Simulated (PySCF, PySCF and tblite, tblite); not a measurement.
# C6H9NO: a path driven as rotation about a bond, and NMR exchange

Aim: the barrier and rate of rotation about a bond in C6H9NO (`C#CC(=O)N(C)CC`), and what it does to NMR lines.

Programs: PySCF 2.14.0 with density-fitted response routines of our own, and tblite 0.8.0. All values are computed, except where a source is named. Atoms count from 0 throughout.

## Step 1: The starting structure

17 atoms, charge 0, multiplicity 1; geometry from: force field or distance geometry start.

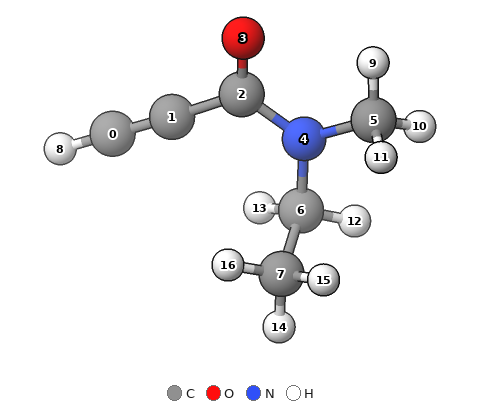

The starting geometry (carbon grey, oxygen red, nitrogen blue, hydrogen white), atoms numbered.

## Step 2: GFN2-xTB relaxation, start minimum

Job settings and geometry (Å):

```
{"job": {"xc": "GFN2-xTB", "basis": "xTB", "kind": "relax"}, "charge": 0, "multiplicity": 1}
C      2.637300     1.190300     1.385100
C      2.003600     0.283800     0.902100
C      1.282800    -0.841000     0.352700
O      1.719700    -1.955200     0.532200
N      0.108700    -0.577200    -0.361500
C     -0.686000    -1.701100    -0.840000
C     -0.492700     0.755700    -0.468900
C     -1.399100     1.065400     0.716700
H      3.192500     1.991100     1.811400
H     -0.105700    -2.628600    -0.845900
H     -1.034600    -1.496300    -1.854500
H     -1.542800    -1.835000    -0.170300
H     -1.060400     0.812000    -1.394100
H      0.298300     1.509900    -0.525800
H     -1.829600     2.074600     0.614700
H     -2.238000     0.350100     0.778000
H     -0.861000     1.013500     1.664600
```

On the command line:

```bash
$ OMP_NUM_THREADS=1 python ens_run.py task.json out
```

This one command runs the whole study; its stages follow in the order run.

Log:

```text
step      E/eV     max force
  0    -662.84310    1.275
  1    -662.88436    1.412
  2    -662.89394    1.990
  3    -662.91925    0.711
  4    -662.93419    0.452
  5    -662.94587    0.296
  6    -662.95227    0.165
  7    -662.95515    0.151
  8    -662.95833    0.110
  9    -662.95910    0.077
 10    -662.95965    0.068
 11    -662.96020    0.064
 12    -662.96075    0.059
 13    -662.96119    0.042
 14    -662.96159    0.055
 15    -662.96200    0.051
 16    -662.96237    0.049
 17    -662.96263    0.035
 18    -662.96278    0.032
 19    -662.96290    0.033
 20    -662.96301    0.030
 21    -662.96312    0.034
 22    -662.96323    0.031
 23    -662.96336    0.030
 24    -662.96350    0.036
 25    -662.96366    0.037
 26    -662.96381    0.031
 27    -662.96396    0.028
 28    -662.96412    0.029
 29    -662.96427    0.028
 30    -662.96441    0.029
 31    -662.96455    0.035
 32    -662.96471    0.036
 33    -662.96489    0.037
 34    -662.96506    0.035
 35    -662.96519    0.033
 36    -662.96531    0.029
 37    -662.96542    0.027
 38    -662.96554    0.030
 39    -662.96563    0.021
 40    -662.96569    0.018
 41    -662.96574    0.019
 42    -662.96579    0.022
 43    -662.96585    0.022
 44    -662.96590    0.017
 45    -662.96596    0.016
 46    -662.96602    0.020
 47    -662.96612    0.027
 48    -662.96623    0.029
 49    -662.96636    0.027
 50    -662.96649    0.024
 51    -662.96664    0.027
 52    -662.96678    0.027
 53    -662.96690    0.024
 54    -662.96698    0.023
 55    -662.96704    0.020
 56    -662.96709    0.018
 57    -662.96713    0.023
 58    -662.96716    0.021
 59    -662.96720    0.014
 60    -662.96724    0.014
 61    -662.96727    0.012
 62    -662.96729    0.011
 63    -662.96731    0.010
 64    -662.96733    0.008
 65    -662.96733    0.012
 66    -662.96734    0.023
 67    -662.96734    0.006
 68    -662.96735    0.009
 69    -662.96735    0.009
 70    -662.96735    0.005
 71    -662.96735    0.006
 72    -662.96736    0.013
 73    -662.96737    0.018
 74    -662.96737    0.015
 75    -662.96738    0.007
 76    -662.96740    0.009
 77    -662.96741    0.022
 78    -662.96744    0.029
 79    -662.96747    0.023
 80    -662.96749    0.010
 81    -662.96750    0.009
 82    -662.96751    0.013
 83    -662.96751    0.013
 84    -662.96752    0.006
 85    -662.96752    0.005
 86    -662.96753    0.005
 87    -662.96753    0.005
 88    -662.96753    0.004
 89    -662.96753    0.002
```

The energy fell by 0.124 eV, and the atoms moved 0.10 Å (root mean square).

## Step 3: Relaxed scan, rotation

Job settings and geometry (Å):

```
{"job": {"xc": "GFN2-xTB", "basis": "xTB", "coordinate": [["t", [1, 2, 4, 5], 0.25], ["t", [1, 2, 4, 6], 0.25], ["t", [3, 2, 4, 5], 0.25], ["t", [3, 2, 4, 6], 0.25]], "kind": "drive"}, "charge": 0, "multiplicity": 1}
C      2.604316     1.189775     1.342807
C      1.930630     0.330376     0.844881
C      1.251050    -0.837727     0.323668
O      1.720862    -1.951841     0.464302
N      0.087772    -0.584284    -0.322473
C     -0.680631    -1.688470    -0.842512
C     -0.486319     0.737880    -0.424850
C     -1.398109     1.066253     0.757224
H      3.168259     1.970850     1.761797
H     -0.122210    -2.604271    -0.655400
H     -0.833354    -1.570232    -1.917893
H     -1.652976    -1.753589    -0.349521
H     -1.054592     0.786587    -1.358491
H      0.323073     1.471327    -0.473991
H     -1.811496     2.064295     0.641018
H     -2.219939     0.357242     0.820220
H     -0.833334     1.027856     1.685676
```

Log:

```text
point  coordinate     E/eV
  0     13.500     -662.92263
  1     27.800     -662.79345
  2     42.300     -662.58798
  3     57.300     -662.34399
  4     73.200     -662.16261
  5     89.300     -662.08838
  6    105.500     -662.15418
  7    121.300     -662.34119
  8    136.400     -662.57639
  9    150.900     -662.77620
 10    165.200     -662.90309
 11    179.400     -662.94821
```

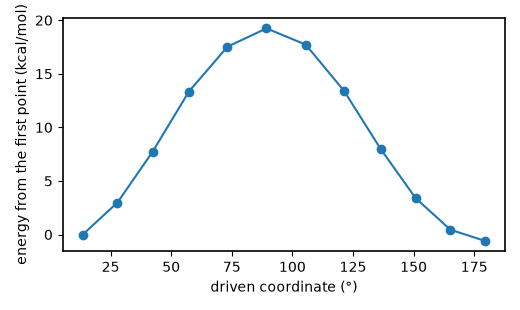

Energy along the scan.

## Step 4: Nudged elastic band, leg 1

The job, as its differences from that of step 3:

```diff
@@ -1,2 +1,2 @@
-{"job": {"xc": "GFN2-xTB", "basis": "xTB", "coordinate": [["t", [1, 2, 4, 5], 0.25], ["t", [1, 2, 4, 6], 0.25], ["t", [3, 2, 4, 5], 0.25], ["t", [3, 2, 4, 6], 0.25]], "kind": "drive"}, "charge": 0, "multiplicity": 1}
+{"job": {"xc": "GFN2-xTB", "basis": "xTB", "kind": "neb"}, "charge": 0, "multiplicity": 1}
 C      2.604316     1.189775     1.342807
```

Log:

```text
image   E - E0 / eV
  0       0.0000
  1       0.1415
  2       0.5015
  3       0.8750
  4       0.5761
  5       0.1542
  6       0.0180
```

The run did not converge, so its numbers are no properties of the molecule.

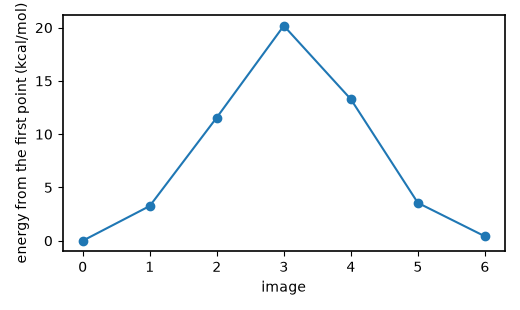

Energy along the band.

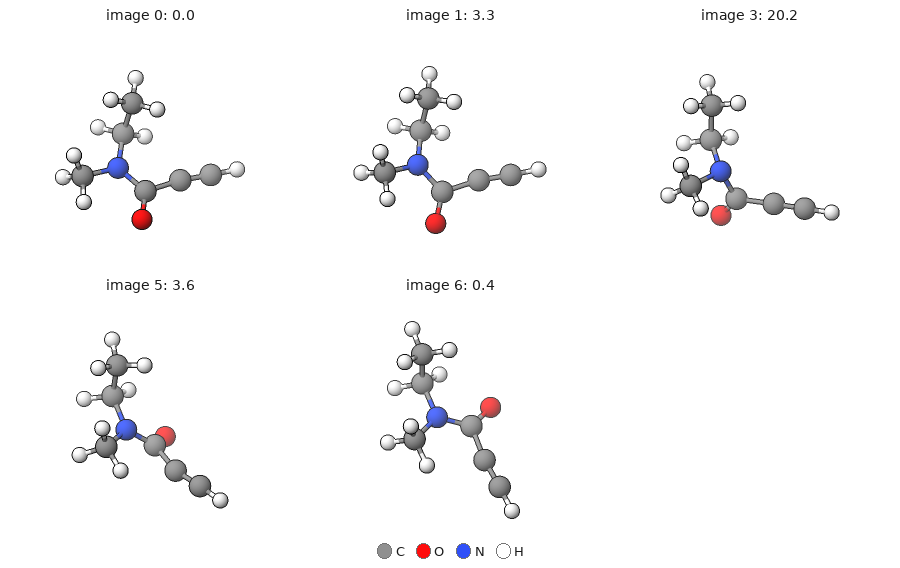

Images along the band, with energies in kcal/mol.

## Step 5: Saddle search, leg 1

Job settings and geometry (Å):

```
{"job": {"xc": "GFN2-xTB", "basis": "xTB", "kind": "saddle"}, "charge": 0, "multiplicity": 1}
C      2.941751     0.206866     1.707083
C      2.289680    -0.053197     0.731999
C      1.464047    -0.343053    -0.410948
O      1.880127    -0.561303    -1.516319
N      0.078206    -0.321953    -0.034459
C     -0.523015    -1.631369    -0.222668
C     -0.637029     0.758940    -0.709916
C     -1.797587     1.251667     0.145933
H      3.514204     0.435715     2.558740
H      0.055880    -2.365314     0.337614
H     -0.557729    -1.933231    -1.278610
H     -1.534207    -1.611763     0.177019
H     -0.996941     0.445958    -1.702070
H      0.068926     1.582557    -0.854692
H     -2.229625     2.140766    -0.304739
H     -2.575237     0.498390     0.234271
H     -1.441452     1.500323     1.141763
```

Log:

```text
step      E/eV     max force
  0    -662.08838   0.0314
  1    -662.09171   0.0955
  2    -662.08997   0.0199
  3    -662.09156   0.0463
  4    -662.09063   0.0121
  5    -662.09145   0.0094
  6    -662.09234   0.0119
  7    -662.09301   0.0269
  8    -662.09356   0.0235
  9    -662.09399   0.0509
 10    -662.09383   0.0081
 11    -662.09407   0.0088
 12    -662.09422   0.0149
 13    -662.09428   0.0099
 14    -662.09428   0.0022
lowest wavenumbers (cm-1): -128.1 52.1 113.6 151.0 178.6 189.3
```

Point group C1; 1 imaginary mode, 128i cm⁻¹, carried by O3, C5, C1, C6. Steps downhill from it reached both ends.

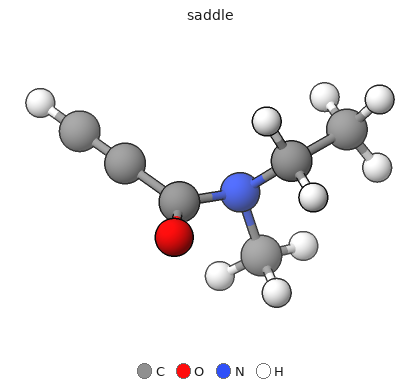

The saddle point.

## Step 6: Saddle search, other pyramid

Job settings and geometry (Å):

```
{"job": {"xc": "GFN2-xTB", "basis": "xTB", "kind": "saddle"}, "charge": 0, "multiplicity": 1}
C      3.074679     0.145851     1.647085
C      2.340495    -0.072649     0.721791
C      1.461376    -0.335579    -0.386032
O      1.832849    -0.569519    -1.504319
N      0.087580    -0.275553     0.031612
C     -0.233248     1.065480     0.494465
C     -0.182595    -1.313689     1.024727
C     -1.676821    -1.580331     1.147541
H      3.709908     0.338237     2.462078
H      0.023910     1.775464    -0.291209
H      0.308425     1.336291     1.411255
H     -1.303448     1.126274     0.677958
H      0.239799    -1.049323     2.007326
H      0.312983    -2.225545     0.677570
H     -1.838691    -2.464150     1.759185
H     -2.191466    -0.744040     1.612444
H     -2.102375    -1.749492     0.162077
```

Log:

```text
step      E/eV     max force
  0    -662.03248   0.5815
  1    -662.06189   0.2074
  2    -662.06514   0.0341
  3    -662.06528   0.0117
  4    -662.06529   0.0180
  5    -662.06529   0.0010
lowest wavenumbers (cm-1): -115.0 56.1 103.5 138.1 178.0 193.6
```

Point group C1; 1 imaginary mode, 115i cm⁻¹, carried by O3, C5, C1, C6. Steps downhill from it reached both ends.

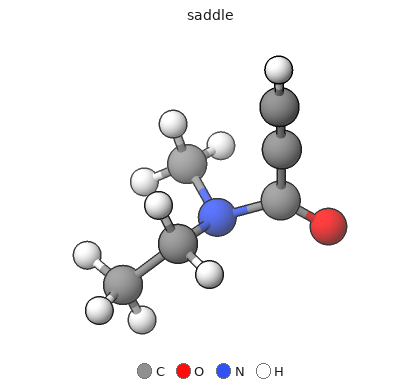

The saddle point.

## Step 7: Shieldings, start: CAM-B3LYP/pcSseg-1

Job settings and geometry (Å):

```
{"job": {"kind": "nmr", "xc": "CAM-B3LYP", "basis": "pcSseg-1", "pop": false}, "charge": 0, "multiplicity": 1}
C      2.604316     1.189775     1.342807
C      1.930630     0.330376     0.844881
C      1.251050    -0.837727     0.323668
O      1.720862    -1.951841     0.464302
N      0.087772    -0.584284    -0.322473
C     -0.680631    -1.688470    -0.842512
C     -0.486319     0.737880    -0.424850
C     -1.398109     1.066253     0.757224
H      3.168259     1.970850     1.761797
H     -0.122210    -2.604271    -0.655400
H     -0.833354    -1.570232    -1.917893
H     -1.652976    -1.753589    -0.349521
H     -1.054592     0.786587    -1.358491
H      0.323073     1.471327    -0.473991
H     -1.811496     2.064295     0.641018
H     -2.219939     0.357242     0.820220
H     -0.833334     1.027856     1.685676
```

Log:

```text
coarse grid: 14248 points
cycle   1  E = -363.4964696364  dE =  1.438e+00  |g| = 9.239e-01  |ddm| = 3.721e+00
cycle   2  E = -363.1335086861  dE =  3.630e-01  |g| = 1.694e+00  |ddm| = 2.997e+00
cycle   3  E = -363.6650551698  dE = -5.315e-01  |g| = 1.414e-01  |ddm| = 2.129e+00
cycle   4  E = -363.6688944374  dE = -3.839e-03  |g| = 6.957e-02  |ddm| = 1.621e-01
cycle   5  E = -363.6698464553  dE = -9.520e-04  |g| = 1.604e-02  |ddm| = 5.248e-02
cycle   6  E = -363.6699036740  dE = -5.722e-05  |g| = 5.904e-03  |ddm| = 1.814e-02
cycle   7  E = -363.6699119819  dE = -8.308e-06  |g| = 2.177e-03  |ddm| = 7.048e-03
final grid: 137800 points
cycle   8  E = -363.7475884819  dE = -3.238e-05  |g| = 6.006e-03  |ddm| = 2.675e-02
cycle   9  E = -363.7475815481  dE =  6.934e-06  |g| = 8.575e-03  |ddm| = 1.156e-02
cycle  10  E = -363.7475964392  dE = -1.489e-05  |g| = 1.182e-03  |ddm| = 7.438e-03
cycle  11  E = -363.7475967144  dE = -2.752e-07  |g| = 2.032e-04  |ddm| = 1.016e-03
cycle  12  E = -363.7475967230  dE = -8.594e-09  |g| = 1.226e-04  |ddm| = 3.158e-04
cycle  13  E = -363.7475967265  dE = -3.504e-09  |g| = 4.453e-05  |ddm| = 1.253e-04
cycle  14  E = -363.7475967270  dE = -4.993e-10  |g| = 1.235e-05  |ddm| = 5.809e-05
converged SCF energy = -363.7475967270

GIAO shielding tensors (ppm)
atom      isotropic    diamagn.    paramagn.     s11        s22        s33       span
  0 C       97.955     258.875    -160.920     32.781     36.857    224.225    191.444
  1 C      103.557     260.350    -156.793     -3.873     13.942    300.603    304.475
  2 C       24.287     241.394    -217.108    -71.554     62.796     81.619    153.172
  3 O      -99.478     399.772    -499.250   -411.872   -216.239    329.678    741.550
  4 N      128.594     334.139    -205.545      9.872    168.150    207.761    197.889
  5 C      154.715     244.250     -89.535    129.304    150.656    184.185     54.881
  6 C      137.638     245.476    -107.838    118.113    126.320    168.482     50.369
  7 C      169.566     246.982     -77.416    148.957    174.655    185.086     36.129
  8 H       29.330      33.394      -4.064     24.718     25.393     37.880     13.162
  9 H       26.996      29.763      -2.767     21.689     27.412     31.887     10.199
 10 H       29.605      29.315       0.290     24.593     27.457     36.765     12.172
 11 H       29.283      30.157      -0.874     23.767     28.477     35.606     11.840
 12 H       28.932      31.492      -2.560     24.457     28.482     33.856      9.399
 13 H       27.492      31.820      -4.329     23.747     27.399     31.329      7.582
 14 H       30.886      29.288       1.598     26.940     27.489     38.230     11.289
 15 H       30.324      30.610      -0.287     25.700     29.644     35.627      9.926
 16 H       30.464      31.069      -0.605     25.874     30.168     35.349      9.475
```

Run time: 50 s. Hardware: 1 thread of Arm Neoverse N1, shared host; peak memory 0.93 GiB.

This run: HOMO -8.45 eV, LUMO 0.35 eV; dipole 4.15 D.

## Step 8: Shieldings, saddle of leg 1: CAM-B3LYP/pcSseg-1

Job settings and geometry (Å):

```
{"job": {"kind": "nmr", "xc": "CAM-B3LYP", "basis": "pcSseg-1", "pop": false}, "charge": 0, "multiplicity": 1}
C      3.074679     0.145851     1.647085
C      2.340495    -0.072649     0.721791
C      1.461376    -0.335579    -0.386032
O      1.832849    -0.569519    -1.504319
N      0.087580    -0.275553     0.031612
C     -0.542188    -1.575052    -0.142251
C     -0.604898     0.804644    -0.668848
C     -1.888467     1.192657     0.052810
H      3.709908     0.338237     2.462078
H      0.050467    -2.322166     0.385073
H     -0.624897    -1.865916    -1.198569
H     -1.534692    -1.545720     0.301335
H     -0.822372     0.531325    -1.713743
H      0.070940     1.665318    -0.677810
H     -2.291688     2.101167    -0.387042
H     -2.639472     0.411666    -0.027324
H     -1.679619     1.371287     1.104155
```

Log:

```text
coarse grid: 14248 points
cycle   1  E = -363.4771670958  dE =  1.343e+00  |g| = 8.870e-01  |ddm| = 3.731e+00
cycle   2  E = -363.2344609181  dE =  2.427e-01  |g| = 1.499e+00  |ddm| = 2.168e+00
cycle   3  E = -363.6334305862  dE = -3.990e-01  |g| = 1.364e-01  |ddm| = 1.429e+00
cycle   4  E = -363.6369201250  dE = -3.490e-03  |g| = 6.518e-02  |ddm| = 1.732e-01
cycle   5  E = -363.6377521805  dE = -8.321e-04  |g| = 1.769e-02  |ddm| = 5.860e-02
cycle   6  E = -363.6378129031  dE = -6.072e-05  |g| = 7.311e-03  |ddm| = 1.917e-02
cycle   7  E = -363.6378255137  dE = -1.261e-05  |g| = 2.811e-03  |ddm| = 7.770e-03
cycle   8  E = -363.6378274038  dE = -1.890e-06  |g| = 8.524e-04  |ddm| = 3.506e-03
final grid: 137800 points
cycle   9  E = -363.7154907451  dE = -3.099e-05  |g| = 4.425e-03  |ddm| = 2.291e-02
cycle  10  E = -363.7154896038  dE =  1.141e-06  |g| = 5.285e-03  |ddm| = 6.982e-03
cycle  11  E = -363.7154950120  dE = -5.408e-06  |g| = 1.149e-03  |ddm| = 4.480e-03
cycle  12  E = -363.7154952402  dE = -2.282e-07  |g| = 1.822e-04  |ddm| = 8.297e-04
cycle  13  E = -363.7154952467  dE = -6.464e-09  |g| = 7.733e-05  |ddm| = 2.827e-04
cycle  14  E = -363.7154952480  dE = -1.299e-09  |g| = 2.892e-05  |ddm| = 8.669e-05
cycle  15  E = -363.7154952482  dE = -2.245e-10  |g| = 9.709e-06  |ddm| = 2.673e-05
converged SCF energy = -363.7154952482

GIAO shielding tensors (ppm)
atom      isotropic    diamagn.    paramagn.     s11        s22        s33       span
  0 C       98.658     257.440    -158.782     24.294     57.779    213.900    189.606
  1 C      100.926     257.788    -156.861     -8.068     14.198    296.649    304.717
  2 C       -1.916     246.806    -248.722   -111.991     25.996     80.247    192.238
  3 O     -283.977     401.154    -685.131   -739.469   -463.813    351.351   1090.820
  4 N      170.810     328.456    -157.645    126.697    143.751    241.982    115.285
  5 C      148.110     246.123     -98.013    117.062    145.521    181.747     64.684
  6 C      135.367     246.670    -111.303    107.428    134.054    164.618     57.190
  7 C      168.934     245.767     -76.834    149.085    170.993    186.724     37.639
  8 H       29.094      33.201      -4.107     25.030     25.223     37.030     12.000
  9 H       29.280      30.127      -0.847     24.676     27.870     35.294     10.618
 10 H       29.482      30.570      -1.088     25.327     27.439     35.678     10.351
 11 H       29.198      31.515      -2.317     24.608     28.462     34.523      9.915
 12 H       29.161      31.890      -2.729     24.154     29.322     34.007      9.853
 13 H       29.122      32.020      -2.898     24.465     29.256     33.644      9.178
 14 H       30.612      28.242       2.370     26.443     27.721     37.671     11.228
 15 H       30.419      30.433      -0.014     25.991     29.764     35.501      9.510
 16 H       30.665      30.441       0.224     26.556     28.912     36.526      9.970
```

Wall time 52 s (1 thread of Arm Neoverse N1, shared host); peak memory 0.97 GiB.

Key values: HOMO -8.21 eV, LUMO -0.68 eV; dipole 2.21 D.

## Step 9: Shieldings, end: CAM-B3LYP/pcSseg-1

Job settings and geometry (Å):

```
{"job": {"kind": "nmr", "xc": "CAM-B3LYP", "basis": "pcSseg-1", "pop": false}, "charge": 0, "multiplicity": 1}
C      3.063583    -0.839143     1.649299
C      2.218445    -0.343160     0.956103
C      1.334750     0.429439     0.106844
O      1.683065     1.509350    -0.334114
N      0.131851    -0.135991    -0.153152
C     -0.289369    -1.403509     0.383219
C     -0.818503     0.590550    -0.968465
C     -1.914199     1.254114    -0.138171
H      3.776481    -1.310569     2.260237
H      0.559365    -1.914991     0.832934
H     -0.695301    -2.025063    -0.418771
H     -1.062262    -1.271655     1.145765
H     -1.259581    -0.102844    -1.692173
H     -0.254494     1.357191    -1.505297
H     -2.568427     1.828117    -0.788571
H     -2.513980     0.513898     0.386618
H     -1.470826     1.928484     0.590330
```

Log:

```text
coarse grid: 14248 points
cycle   1  E = -363.4963789736  dE =  1.440e+00  |g| = 9.248e-01  |ddm| = 3.726e+00
cycle   2  E = -363.1292075627  dE =  3.672e-01  |g| = 1.700e+00  |ddm| = 2.941e+00
cycle   3  E = -363.6655363960  dE = -5.363e-01  |g| = 1.402e-01  |ddm| = 2.097e+00
cycle   4  E = -363.6692806858  dE = -3.744e-03  |g| = 6.978e-02  |ddm| = 1.645e-01
cycle   5  E = -363.6702348408  dE = -9.542e-04  |g| = 1.586e-02  |ddm| = 5.188e-02
cycle   6  E = -363.6702910020  dE = -5.616e-05  |g| = 5.799e-03  |ddm| = 1.773e-02
cycle   7  E = -363.6702991546  dE = -8.153e-06  |g| = 1.941e-03  |ddm| = 6.935e-03
final grid: 137800 points
cycle   8  E = -363.7474810417  dE = -3.209e-05  |g| = 5.806e-03  |ddm| = 2.594e-02
cycle   9  E = -363.7474749098  dE =  6.132e-06  |g| = 8.278e-03  |ddm| = 1.133e-02
cycle  10  E = -363.7474883723  dE = -1.346e-05  |g| = 1.191e-03  |ddm| = 7.337e-03
cycle  11  E = -363.7474886470  dE = -2.747e-07  |g| = 2.093e-04  |ddm| = 9.959e-04
cycle  12  E = -363.7474886561  dE = -9.022e-09  |g| = 1.211e-04  |ddm| = 3.339e-04
cycle  13  E = -363.7474886595  dE = -3.472e-09  |g| = 4.429e-05  |ddm| = 1.230e-04
cycle  14  E = -363.7474886600  dE = -5.003e-10  |g| = 1.228e-05  |ddm| = 5.605e-05
converged SCF energy = -363.7474886600

GIAO shielding tensors (ppm)
atom      isotropic    diamagn.    paramagn.     s11        s22        s33       span
  0 C       96.628     258.035    -161.407     32.009     37.014    220.862    188.853
  1 C      103.823     259.317    -155.495     -3.935     13.451    301.952    305.887
  2 C       24.607     242.489    -217.882    -69.981     65.629     78.173    148.155
  3 O      -96.446     403.286    -499.731   -404.508   -214.511    329.683    734.190
  4 N      128.416     334.774    -206.359     -5.468    168.492    222.222    227.690
  5 C      148.602     245.149     -96.547    124.042    138.873    182.891     58.849
  6 C      142.842     244.874    -102.032    112.842    145.984    169.701     56.859
  7 C      171.276     246.218     -74.942    151.575    176.553    185.700     34.126
  8 H       29.235      33.031      -3.796     24.798     25.209     37.697     12.899
  9 H       27.438      30.328      -2.890     22.163     28.528     31.623      9.460
 10 H       29.234      30.282      -1.048     25.225     26.909     35.567     10.342
 11 H       28.650      30.860      -2.209     24.069     27.432     34.451     10.382
 12 H       29.430      31.028      -1.598     24.093     29.008     35.189     11.096
 13 H       26.850      31.033      -4.183     22.065     27.488     30.998      8.933
 14 H       30.833      28.090       2.743     26.582     27.607     38.310     11.728
 15 H       30.378      30.372       0.006     25.583     30.060     35.493      9.910
 16 H       30.765      30.380       0.385     26.489     29.456     36.350      9.861
```

Run time: 51 s. Hardware: 1 thread of Arm Neoverse N1, shared host; peak memory 0.95 GiB.

Key values: HOMO -8.47 eV, LUMO 0.36 eV; dipole 4.03 D.

[end of part 1 of 2]
